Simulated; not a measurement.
Strength of the Si–H bond: SiH(OH)2(SiH3) → SiH(OH)2(SiH2) + H

Species: SiH(OH)2(SiH3), singlet; SiH(OH)2(SiH2), doublet; H atom, doublet. 

Shapes, held fixed at every level: PBE0-D4/def2-TZVP. Flexible molecules stand in one conformer, not always the lowest. Programs: an electronic-structure code. The zero-point and thermal change to 298 K, harmonic and unscaled (PBE0-D4/def2-TZVP), is -18.6 kJ/mol.

| level | kind | ΔH(298 K) (kJ/mol) | less CCSD(T)/CBS estimate | core time (sum over the molecules) |
| --- | --- | --- | --- | --- |
| HF/def2-TZVPP | Hartree–Fock | +287.9 | -85.3 | – |
| B3LYP-D4/def2-TZVPP | global hybrid | +365.5 | -7.7 | 31 s |
| BHLYP-D4/def2-TZVPP | global hybrid | +366.6 | -6.6 | 38 s |
| r2SCAN0-D4/def2-TZVPP | global hybrid | +353.1 | -20.1 | 48 s |
| wB97X-V/def2-TZVPP | range-separated hybrid | +373.2 | 0.0 | 63 s |
| MP2/def2-TZVPP | perturbation theory | +356.3 | -16.9 | – |
| CCSD(T)/CBS estimate | coupled cluster or CI | +373.2 | 0.0 | 22 min |

The highest level, CCSD(T)/CBS estimate, gives ΔH(298 K) = +373.2 kJ/mol; the levels span +287.9 to +373.2. The column of differences is taken from that level and isn't an error. Hartree–Fock misses the correlation of the pair that is broken and comes out low. No measured value is set beside it here. Open shells run unrestricted unless RO is named. The CBS estimate extrapolates MP2 from def2-TZVPP and def2-QZVPP and adds CCSD(T) − MP2 in the triple-zeta set, cores frozen. Core time is wall time times threads, on shared x86 and Arm servers, and rough.

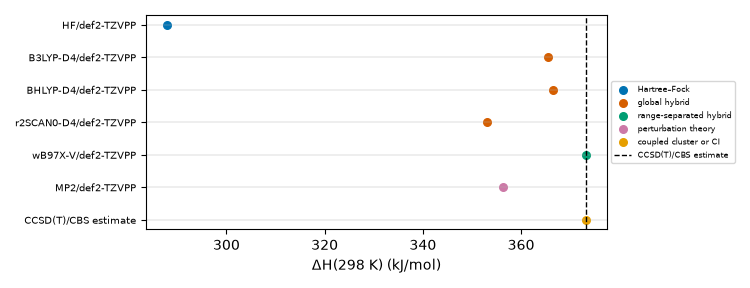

The values of the table, level by level.

Time and hardware: 17 of the runs behind this (inputs of 9 to 11 atoms) took 2.8 s to 7 min of wall time each (median 6.5 s), on 2 to 4 threads of AMD EPYC 7R13 or Intel Xeon Platinum 8488C (where recorded), plus one NVIDIA H100 GPU for 2 of the runs. Some hosts and some GPUs were shared, and the program was a development build.
